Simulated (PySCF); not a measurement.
**Single-point calculation, with input and output: MgHCl**

MgHCl, SMILES [MgH][Cl], computed with PBE/STO-3G, RKS (PySCF 2.14.0).

The geometry comes from this level: PBE0-D4/def2-TZVP.

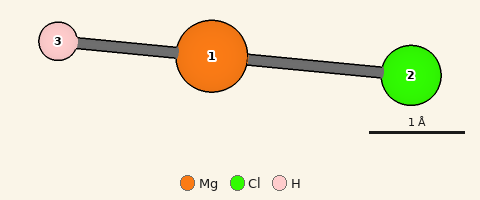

The input geometry (ball-and-stick view, seen at a tilt; atoms are numbered from 1 in the order of the input). Sticks mark near contacts. Bond lengths as drawn: Cl–Mg 2.19 Å and H–Mg 1.69 Å.

Key numbers

| quantity | value |
| --- | --- |
| outcome | converged |
| total energy | −653.079998 hartree |
| basis functions | 19 |
| HOMO | −3.50 eV |
| LUMO | 4.01 eV |
| dipole moment | 2.94 D |
| hardware | 1 thread of Arm Neoverse V1, 24 GiB of memory available, shared host |
| wall time | 1.9 s |
| peak memory | 0.17 GiB |

The input (input.py)
```python
from pyscf import gto, dft

mol = gto.Mole()
mol.atom = '''
Mg    -0.283459    -0.003779    -0.156091
Cl     3.338201    -0.501722     1.771618
H     -3.075529     0.383047    -1.640660
'''
mol.basis = 'sto-3g'
mol.verbose = 3
mol.max_memory = 1860
mol.unit = 'bohr'
mol.build()

myscf = dft.RKS(mol)
myscf.xc = 'pbe'
myscf.conv_tol = 1e-10
myscf.grids.level = 5
myscf.kernel()
if not myscf.converged:
    myscf = myscf.newton().run(myscf.mo_coeff, myscf.mo_occ)

etot = myscf.e_tot
print('E(%s) = %.9f' % ('PBE', etot))
```

Launched with:
```bash
OMP_NUM_THREADS=1 python input.py
```

The program's output
```
converged SCF energy = -653.079997607522
E(PBE) = -653.079997608
```

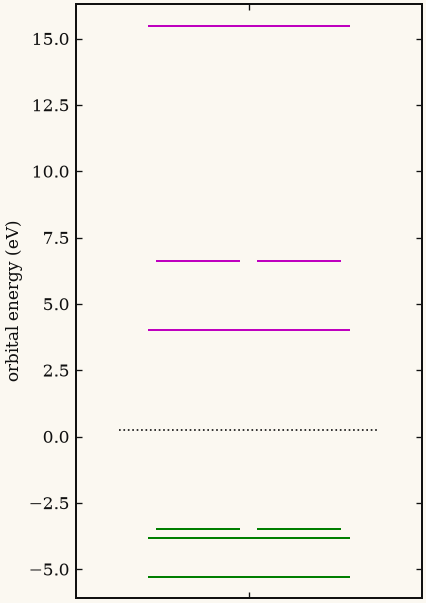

Orbital energies near the frontier; the dotted line parts filled from empty levels, and levels within 0.02 eV of each other stand side by side. Highest filled −3.50 eV, lowest empty 4.01 eV, 7.51 eV apart.
